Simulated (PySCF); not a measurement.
**Al$_{2}$H$_{5}$O$_{6}$: EPR calculation**

Al$_{2}$H$_{5}$O$_{6}$, multiplicity 2, computed with UKS B3LYP, IGLO-III on Al O, pcH-1 on H, non-relativistic, mean-field spin-orbit, GIAO (PySCF 2.14.0).

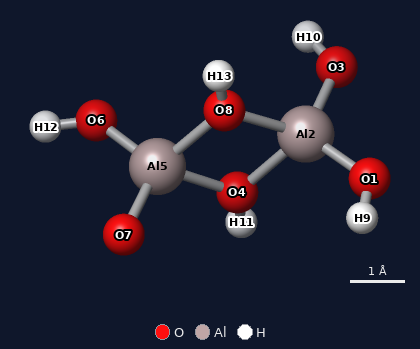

Figure 1. The structure as given in the input (ball-and-stick view, seen at a tilt; atoms are numbered from 1 in the order of the input). Sticks mark near contacts. Bond lengths as drawn: Al–O 1.70 to 1.86 Å and H–O 0.96 Å.

**Input file**
```
{"job": {"kind": "epr"}, "charge": 0, "multiplicity": 2}
O     -1.004286    -1.721682    -1.933287
Al     0.067273    -0.602106    -1.236582
O      1.399099    -0.178340    -2.205427
O     -0.752421     0.838552    -0.388034
Al    -0.285295     0.509232     1.353033
O      0.817169     1.642456     1.984525
O     -1.640355     0.075779     2.384158
O      0.489125    -0.941719     0.545514
H     -1.809904    -2.057782    -1.543869
H      2.096818     0.425914    -1.954834
H     -1.181077     1.606477    -0.770427
H      0.792694     2.033718     2.857391
H      1.022117    -1.643868     0.922740
```

The first line tells a small driver script what to run in PySCF; the rest is the geometry in Å.

Machine: 1 CPU thread, shared host.

Launched with:
```bash
OMP_NUM_THREADS=1 python <driver script> task.json out
```

**What the program printed**
```
UKS, coarse grid
  cycle   1  E = -939.29697780  |g| = 1.26e+00
  cycle   2  E = -938.18712707  |g| = 2.13e+00
  cycle   3  E = -939.82466230  |g| = 2.12e-01
  cycle   4  E = -939.83757101  |g| = 1.12e-01
  cycle   5  E = -939.84163550  |g| = 1.30e-02
  cycle   6  E = -939.84167112  |g| = 8.64e-03
  cycle   7  E = -939.84169500  |g| = 2.21e-03
  cycle   8  E = -939.84169839  |g| = 7.78e-04
UKS, final grid
  cycle   1  E = -939.84163613  |g| = 1.16e-03
  cycle   2  E = -939.84163545  |g| = 1.99e-03
  cycle   3  E = -939.84163684  |g| = 1.73e-04
  cycle   4  E = -939.84163695  |g| = 1.54e-04
  cycle   5  E = -939.84163715  |g| = 1.45e-04
  cycle   6  E = -939.84163743  |g| = 1.33e-04
  cycle   7  E = -939.84163853  |g| = 1.09e-04
  cycle   8  E = -939.84163915  |g| = 8.16e-05
  cycle   9  E = -939.84163949  |g| = 5.12e-05
  cycle  10  E = -939.84163955  |g| = 4.53e-05
  cycle  11  E = -939.84163960  |g| = 3.16e-05
  cycle  12  E = -939.84163961  |g| = 1.75e-05
E = -939.84163961 Eh   <S^2> = 0.7528 (exact 0.7500)
g shifts (ppm)      1          2          3
  rmc          -285       -285       -285
  gc            -13         50         51
  oz_so         203      14149      51125
  total         -95      13914      50892
hyperfine (MHz)  atom isotope    a_iso     a_fc   dipolar eigenvalues
    0   17O       0.03       0.03     -0.22      0.11      0.12
    1  27Al      -0.38      -0.38     -0.35     -0.28      0.63
    2   17O       0.02       0.02     -0.23      0.10      0.12
    3   17O      -0.19      -0.19     -1.63      0.69      0.94
    4  27Al     -48.14     -48.14     -3.04     -0.18      3.23
    5   17O       1.15       1.15     -9.25      4.57      4.69
    6   17O     -36.40     -36.40   -264.71    130.88    133.83
    7   17O      -0.66      -0.66     -2.09      0.92      1.16
    8    1H       0.00       0.00     -0.94     -0.92      1.86
    9    1H      -0.02      -0.02     -0.46     -0.39      0.85
   10    1H      -0.08      -0.08     -1.80     -1.56      3.36
   11    1H      -0.47      -0.47     -4.55     -1.04      5.58
   12    1H      -0.20      -0.20     -1.97     -1.58      3.55
```

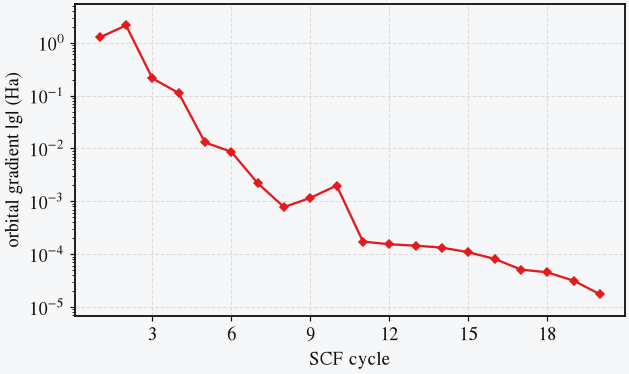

Figure 2. Convergence of the self-consistent field: orbital gradient |g| against the SCF cycle. All cycles printed in the log are drawn one after another.

**Key numbers**

- outcome: converged
- total energy: −939.841640 hartree
- ⟨S²⟩: 0.753
- isotropic g: 2.0239
- wall time: 77 s
- peak memory: 1.4 GiB

**Remarks**

Checks after the run noted: orbitally degenerate or nearly so: second-order g, spin-orbit hyperfine and D do not apply.

Hardware used: one thread of Intel Xeon 6975P-C. The machine was shared with other jobs.
